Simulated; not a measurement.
# States layer by layer in three layers of 1T-MnSe₂

The density of states of three layers of 1T-MnSe₂, projected onto the atoms of each layer (PBE-D3(BJ), 18 × 18 k-points in the plane). Symbols along the top name the layers, the dashed line is the Fermi level. The brightest or darkest 1 % of values share one colour.

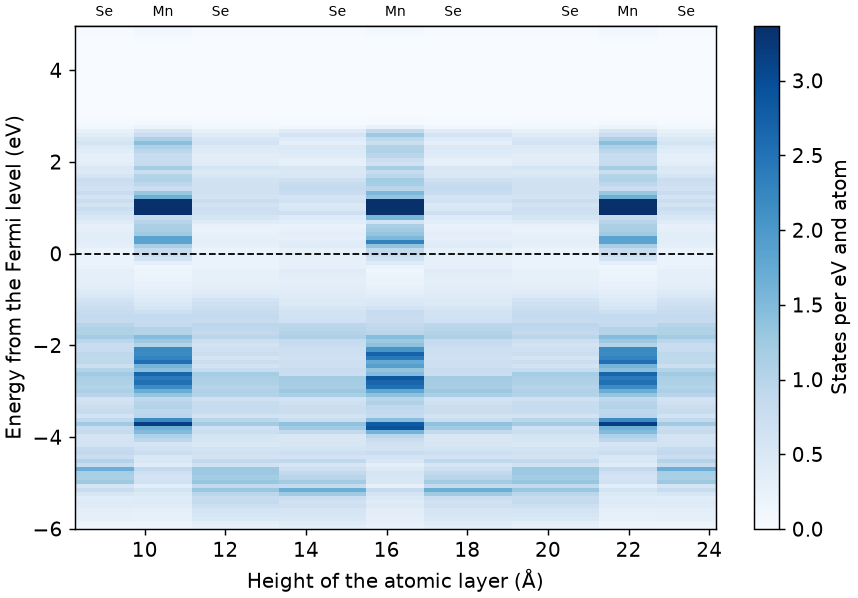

Within 1 eV of the Fermi level the Mn layers at 10.5, 16.2 and 22.0 Å have the most states, 1.14 per eV and atom, and six of the Se layers the fewest, 0.35. Whether such a sheet can be made isn't tested here.

Values given without a source come from calculations.

Run time: 5.3 min on 4 threads of Arm Neoverse N1, shared host (SCF, bands and DOS, PBE-D3(BJ), spin-polarised, MnSe2, 9 atoms, k-mesh 18×18×1, cutoff 420 eV).
